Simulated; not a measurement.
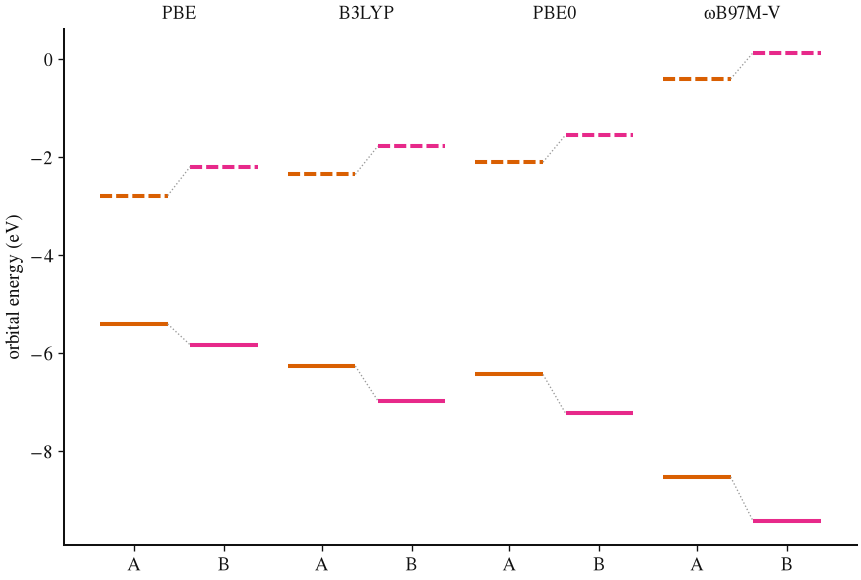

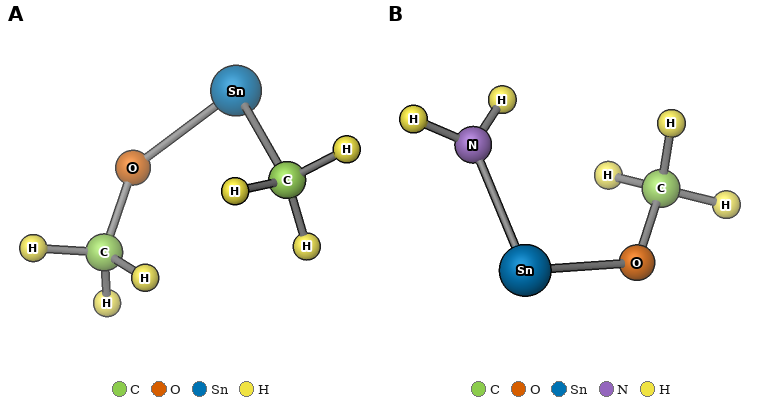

One change: A, C₂H₆OSn (SMILES C[O][Sn][CH3]), becomes B, CH₅NOSn (SMILES C[O][Sn][NH2]). CH₃ on Sn is replaced by NH₂. HOMO (solid) and LUMO (dashed) computed in def2-TZVPP at PBE0-D4/def2-TZVP geometries, both minima by their frequencies, gas phase. Empty levels above zero depend strongly on the basis.

Q: What does the change do to HOMO and LUMO?

A: PBE: the HOMO falls by 0.43 eV, the LUMO rises by 0.59 eV, and the separation goes from 2.62 to 3.63 eV. B3LYP: the HOMO falls by 0.71 eV, the LUMO rises by 0.58 eV, and the separation goes from 3.91 to 5.19 eV. PBE0: the HOMO falls by 0.79 eV, the LUMO rises by 0.55 eV, and the separation goes from 4.33 to 5.67 eV. ωB97M-V: the HOMO falls by 0.90 eV, the LUMO rises by 0.54 eV, and the separation goes from 8.12 to 9.56 eV.

Q: Do the functionals agree on the effect?

A: They agree on the direction for both levels; the HOMO shift lies between −0.90 and −0.43 eV and the LUMO shift between 0.54 and 0.59 eV, while the separations themselves differ by up to 5.9 eV between functionals.

Caveats: core potentials past krypton; spin-orbit coupling is left out, and with Sn it can shift these values; one conformer of each flexible molecule.
